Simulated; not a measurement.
# Amorphous TiO₁.₈₃: distribution of bond angles

Amorphous TiO₁.₈₃ at 3.68 g/cm³. 68 atoms were held at 3200 K for 0.7 ps with the machine-learned potential MACE-MP-0b2 and cooled to 300 K within 2.7 ps, which gives the atoms little time to settle. After that cell and atoms were relaxed with PBE.

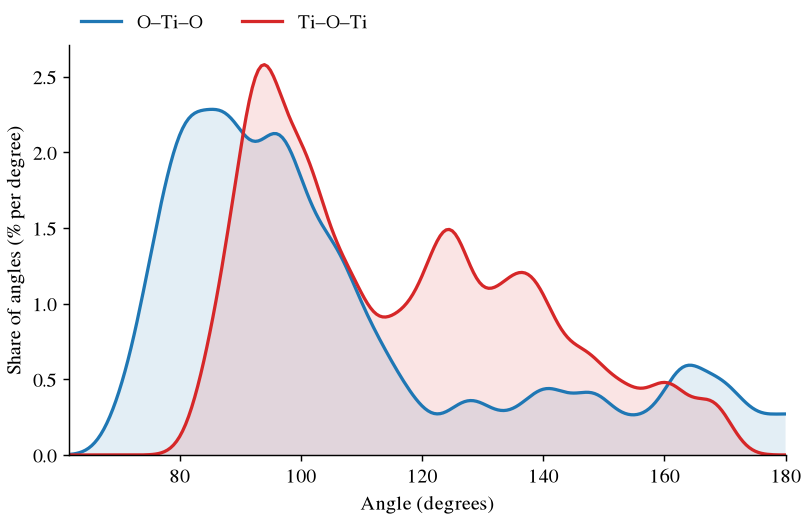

The O–Ti–O angles average 105.4° with a standard deviation of 27.9°; 11 of the 24 Ti atoms have five neighbours, 11 six and 2 four, counted to 2.6 Å. The Ti–O–Ti angles average 116.2° with a standard deviation of 22.4°. The curves are smoothed by 3°.

Unless a measurement is named, the values are calculated.

Run time: 3.1 min on 4 threads of Arm Neoverse V1, shared host (cell relaxation, PBE, Ti6O11, 68 atoms, k-mesh 1×1×1, cutoff 420 eV).
